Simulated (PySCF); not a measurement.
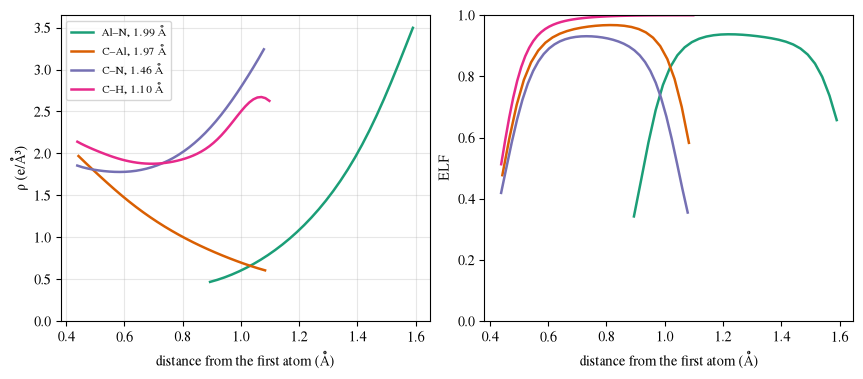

*C$_{8}$H$_{24}$Al$_{2}$N$_{2}$ ((Me2Al-mu-NMe2)2). Total electron density and ELF along straight lines between neighbouring atoms. The curves leave out the atomic cores.*

Geometry: PBE0-D3(BJ)/def2-SVP.

Theory: B3LYP/def2-SVPD, SCF density, gas phase in PySCF 2.14.0.

```csv
atom,x (Å),y (Å),z (Å)
Al,0.7076,-1.1988,0.1881
C,2.3672,-0.9580,1.2202
C,0.2243,-3.0004,-0.4437
N,-0.8045,-0.2871,1.1010
C,-2.0889,-0.9602,0.8986
C,-0.5985,-0.0373,2.5276
Al,-0.5547,1.2951,-0.0765
C,0.5363,2.6575,0.8364
C,-2.2259,1.8412,-0.9651
N,0.5918,0.1698,-1.2484
C,-0.1044,-0.3096,-2.4439
C,1.8690,0.7724,-1.6300
H,2.3539,-1.5691,2.1395
H,2.5630,0.0819,1.5303
H,3.2457,-1.2902,0.6399
H,1.0135,-3.4088,-1.0990
H,0.1369,-3.7002,0.4057
H,-0.7215,-3.0597,-1.0063
H,-2.1219,-1.9304,1.4253
H,-2.2670,-1.1563,-0.1682
H,-2.9278,-0.3436,1.2672
H,-1.3991,0.6007,2.9434
H,-0.5918,-0.9802,3.1038
H,0.3606,0.4694,2.6972
H,1.4577,2.2664,1.2986
H,0.8411,3.4531,0.1344
H,-0.0387,3.1543,1.6371
H,-2.7840,1.0281,-1.4570
H,-2.0244,2.6041,-1.7374
H,-2.9149,2.3112,-0.2416
H,-0.3052,0.5156,-3.1500
H,0.4885,-1.0752,-2.9751
H,-1.0710,-0.7629,-2.1818
H,1.7214,1.6242,-2.3183
H,2.5212,0.0418,-2.1418
H,2.4033,1.1410,-0.7446
```

**Compare the contacts.**

Al–N (1.99 Å): ρ is about 0.59 e/Å³ halfway; the ELF peaks at about 0.95 between the atoms (a polar covalent bond).
C–Al (1.97 Å): ρ is about 0.72 e/Å³ halfway; the ELF peaks at about 0.95 between the atoms, as expected for a shared but strongly polarised pair.
C–N (1.46 Å): ρ at the midpoint is about 1.9 e/Å³; the ELF peaks at about 0.95 between the atoms; localised, covalent bonding.
C–H (1.10 Å): ρ at the midpoint is about 2 e/Å³; the ELF climbs to about 1 towards the hydrogen, as it does in any bond to H; an ordinary covalent bond to hydrogen.

Cost: the TDDFT B3LYP/def2-SVPD run behind this (36 atoms in its input) took 3.5 min on 2 threads of AMD EPYC 7R43, with a peak memory of 2.9 GiB. The host was shared with other jobs.
